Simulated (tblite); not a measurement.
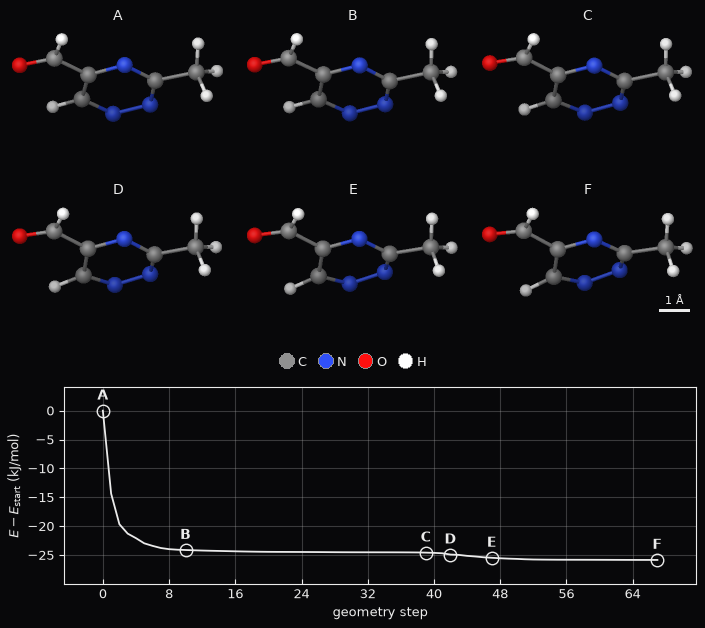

Frames of a relaxation of C5H5N3O, marked on the history of the run. Style: ball-and-stick. Shown from a free direction.

Level of theory: GFN2-xTB geometry optimisation, gas phase (tblite 0.8.0). 

> Describe the path.

After 67 geometry steps the energy has fallen by 25.8 kJ/mol. The atom that moves furthest after the best rigid fit is an H atom (0.37 Å). Largest moves by element: H 0.37 Å, N 0.33 Å, O 0.17 Å, C 0.15 Å. Some distances before and after: N–N 1.357 → 1.290 Å, C–C 1.372 → 1.408 Å, C–N 1.360 → 1.324 Å, C–N 1.349 → 1.314 Å. Bond angles that change, for instance: C–C–N 124.3° → 118.3°, N–N–C 117.3° → 121.3°, C–N–C 114.0° → 117.8°. From step 0 to 10: an N atom moves most (0.07 Å), energy −24.1 kJ/mol. From step 10 to 39: an H atom moves most (0.08 Å), energy −0.45 kJ/mol. From step 39 to 42: an H atom moves most (0.13 Å), energy −0.34 kJ/mol. From step 42 to 47: an H atom moves most (0.08 Å), energy −0.56 kJ/mol. From step 47 to 67: an N atom moves most (0.07 Å), energy −0.37 kJ/mol.

| step | E − E(0), kJ/mol |
| --- | --- |
| 0 | 0.00 |
| 1 | -14.37 |
| 2 | -19.66 |
| 3 | -21.29 |
| 4 | -22.07 |
| 5 | -22.97 |
| 6 | -23.41 |
| 7 | -23.78 |
| 8 | -23.98 |
| 9 | -24.07 |
| 10 | -24.12 |
| 13 | -24.25 |
| 16 | -24.35 |
| 19 | -24.43 |
| 22 | -24.45 |
| 25 | -24.47 |
| 28 | -24.50 |
| 31 | -24.52 |
| 34 | -24.52 |
| 37 | -24.54 |
| 40 | -24.62 |
| 43 | -24.97 |
| 46 | -25.38 |
| 49 | -25.62 |
| 52 | -25.77 |
| 55 | -25.81 |
| 58 | -25.81 |
| 61 | -25.83 |
| 64 | -25.84 |
| 67 | -25.84 |
